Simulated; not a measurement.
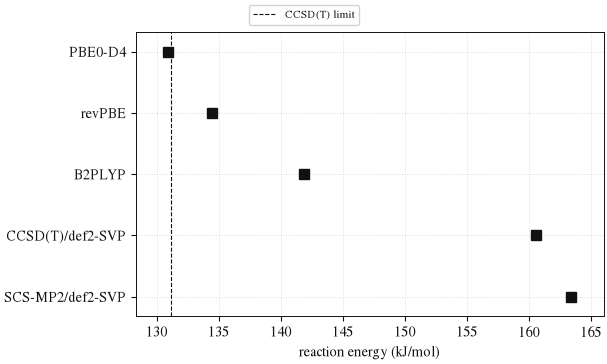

Electronic reaction energy of AlBSiH₆O (OB[SiH2][AlH2]) + CH₄ (C) → CH₈AlBSi (CB[SiH2][AlH2]) + H₂O (O) (SMILES in brackets) at several levels (functionals in def2-TZVPP unless a basis is named), isolated molecules at PBE0-D4 triple-zeta geometries, minima by their frequencies, no zero-point or thermal terms. The line is frozen-core CCSD(T) at the basis limit (MP2 extrapolated from triple and quadruple zeta, plus CCSD(T) less MP2 in a smaller set). B2PLYP holds a correlation term that converges slowly with the basis, so part of the distance to the limit is basis error. No dispersion term is added to revPBE and B2PLYP. The distance of CCSD(T)/def2-SVP and SCS-MP2/def2-SVP to the limit includes basis error. The limit lies 5.0 kJ/mol from CCSD(T)/def2-TZVPP, so the line itself is uncertain by a part of that.

> Which level comes closest to the line (CCSD(T) limit), and which misses most?

Closest PBE0-D4 (130.9 kJ/mol), against 131.2 kJ/mol; farthest SCS-MP2/def2-SVP (163.4 kJ/mol).

> Give the values.

```
           level  kJ/mol  less CCSD(T) limit
         PBE0-D4   130.9                −0.3
          revPBE   134.5                 3.3
          B2PLYP   141.9                10.7
CCSD(T)/def2-SVP   160.6                29.4
SCS-MP2/def2-SVP   163.4                32.2
   CCSD(T) limit   131.2                 0.0
```

Note: one conformer of each flexible molecule.
